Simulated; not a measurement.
## Ir: single-point calculation

The run: single-point calculation of Ir (Fd-3m, 2 atoms in the cell). Method and program: DFT, PBE, plane waves, norm-conserving potentials, spin-orbit coupling.

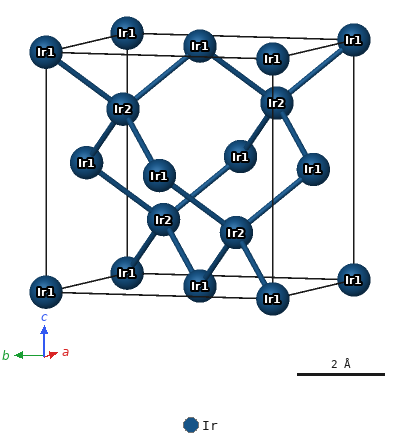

The input geometry (ball-and-stick view of the cell 4 times as large as that of the calculation, set on its symmetry axes, seen at an oblique angle; atoms are numbered from 1 in the order of the input). An atom can appear more than once, as a periodic image.

### The input
```yaml
crystal:
  lattice:
    - [0.0, 2.7838723031, 2.7838723031]
    - [2.7838723031, 0.0, 2.7838723031]
    - [2.7838723031, 2.7838723031, 0.0]
  atoms:
    - { symbol: Ir, position: [0.0, 0.0, 0.0] }
    - { symbol: Ir, position: [0.25, 0.25, 0.25] }
kpoints:
  mp_grid: { grid: [12, 12, 12] }
scf:
  occupations: { method: fermi_dirac, width: 0.05 }
  max_iter: 50
hamiltonian:
  xc: pbe
  pseudopotentials: { kind: nc }
output:
  forces: true
  stress: true
  eigenvalues: true
basis:
  ecutwfc: 220
magnetization:
  spin_polarized: true
  spin_orbit: true
```

Run on 1 thread of Arm Neoverse V2, 24 GiB of memory available, shared host.

Launch command:
```bash
dft run input.yaml --threads 1 --pin off --max-ram 2048MiB --backend cpu --events-out ev --progress --plain --runs-dir out
```

### What the program printed
```
Error: 2 input errors — fix all and re-run
  1. inconsistent input (magnetization.spin_orbit, magnetization.noncollinear): true requires noncollinear: true — spin–orbit coupling acts on 2-spinor wavefunctions; set both flags
  2. inconsistent input (magnetization.spin_orbit, hamiltonian.pseudopotentials.kind): true requires a fully-relativistic hamiltonian.pseudopotentials.kind (nc_fr or paw_fr), or kind: all_electron without datasets and paw, which then solves Dirac's equation on LAPW. paw_fr resolves this project's PAW files (source: dft) by j as it reads them
```

### What the run reported

```csv
quantity,value
outcome,refused by the program
space group (tolerance 0.01 Å),Fd-3m (227)
```

### Diagnosis

A setting was made wrong on purpose: spin-orbit coupling on scalar files (`magnetization` and `hamiltonian.pseudopotentials`). The program refused the input: “2 input errors — fix all and re-run 1. inconsistent input (magnetization.spin_orbit, magnetization.noncollinear): true requires noncollinear: true — spin–orbit coupling acts on 2-spinor wavefunctions; set both flags 2 …”

The run behind this (2 atoms in its input) lasted 0.02 s of wall time on one thread of Arm Neoverse V2. The machine was shared, so the time is rough. The program was a development build.
